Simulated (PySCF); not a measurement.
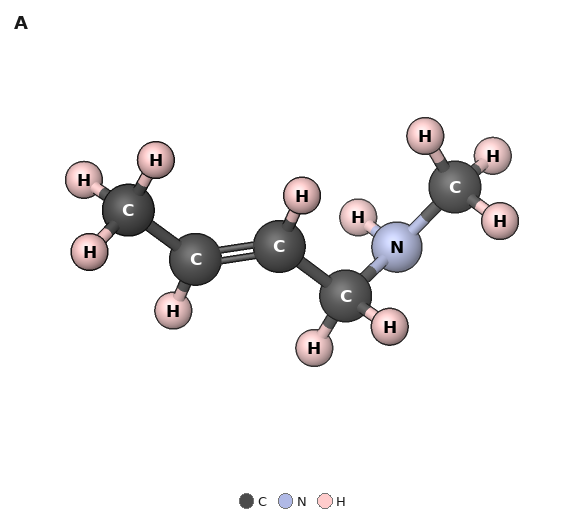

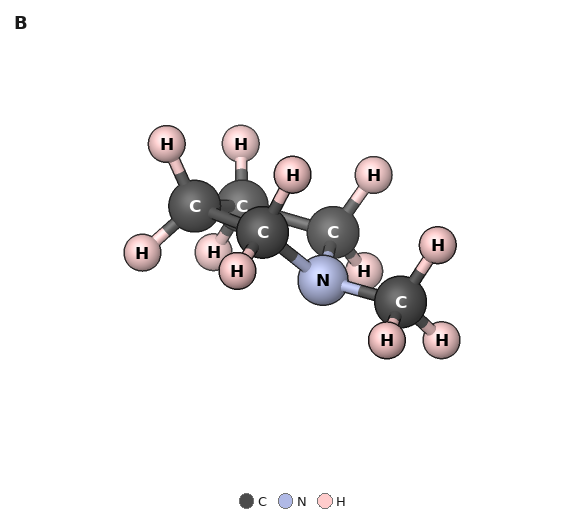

2 stationary structures of one formula. Geometries: PBE0-D3(BJ)/def2-SVP. Electronic energies: PBE0-D3(BJ)/def2-SVP (PySCF 2.14.0), without zero-point energy. No frequency run is at hand to confirm each as a minimum. Each is one conformer, not always the lowest.

> Rank them by energy, lowest first.

B is lowest; A lies 74.4 kJ/mol above it. A is `C/C=C/CNC`, B is `CN1CCCC1`.

Cost: of two timed runs behind this (PBE0-D3(BJ)/def2-SVP geometry optimisation; inputs of 17 atoms), the shorter needed 36 s of wall time and the longer 38 s, on one thread (processor not recorded).
